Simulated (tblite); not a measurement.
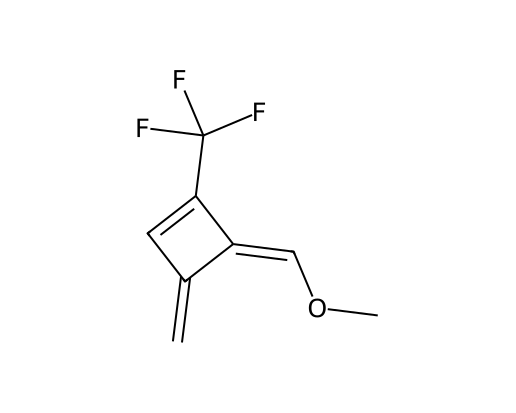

Simulated data, not a measurement (program: tblite).

A structural formula.

Give its SMILES.

Answer. C=C1C=C(C(F)(F)F)/C1=C/OC

What is the molecular formula?

Answer. C8H7F3O.

Run time: the GFN2-xTB harmonic vibrations run behind this (19 atoms in its input) took 0.83 s (wall time) on 2 threads of AMD EPYC 7R43, with a peak memory of 0.18 GiB. The host was shared with other jobs.
